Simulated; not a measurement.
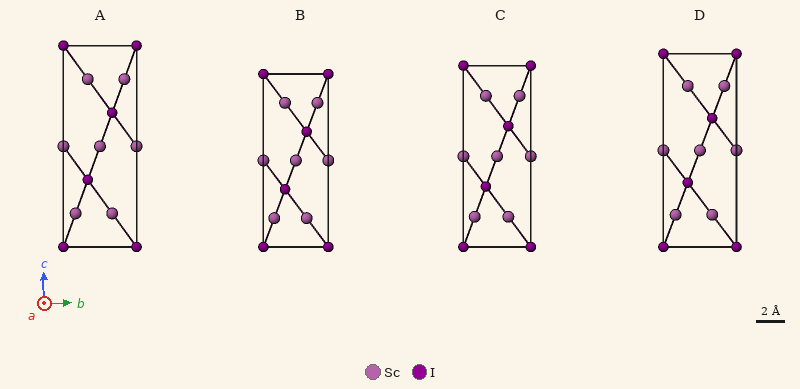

4 geometries from one relaxation of crystalline Sc3I (built on the random type) (coarse preliminary run), in shuffled order. Style: ball-and-stick. Shown: the conventional cell (3 times the calculation's cell), along the a axis. Lengths and directions refer to the drawn axes.

Case: random cell with space group R-3m (No. 166).

Level of theory: DFT PBE, scalar-relativistic, plane waves, PAW. Settings: plane-wave cutoff 420 eV; k-point mesh 6 × 6 × 6; occupations gaussian; smearing width 0.1 eV; no spin polarisation; cell and atoms relaxed; force threshold 0.04 eV/Å; at most 70 steps.

### Order the frames from highest to lowest energy.

B, C, D, A. They are steps 0, 1, 3, 8, at +563 meV per atom, +245 meV per atom, +12.0 meV per atom relative to the last. Over 6 accepted moves (8 points after the start) the energy falls by 563 meV per atom. All forces vanish by symmetry, so only the cell relaxes. The pressure goes from 19.02 to 0.07 GPa. At 2 points the geometry stayed and the basis and grid were re-selected for the new cell (energy shift of 7.0 meV per atom at most each time). The atoms keep their places relative to the cell (all moves are under 0.005 Å). Cell: a = b 5.456 → 6.148 Å (+12.7 %), c 12.595 → 14.664 Å (+16.4 %). Volume +47.9 %. Among the contacts that change: I–Sc 2.624 → 3.020 Å, Sc–Sc 2.728 → 3.074 Å. The space group stays R-3m (No. 166).

The PBE cell relaxation behind this (4 atoms in its input) took 70 s on one thread of AMD EPYC 7B13 (Zen 3), with a peak memory of 0.56 GiB. Launch command: `dft run input.yaml --threads 1 --pin off --max-ram 2560MiB --backend cpu --events-out ev --progress --plain --runs-dir out`. The host was shared, so the time is rough. The program was a development build.
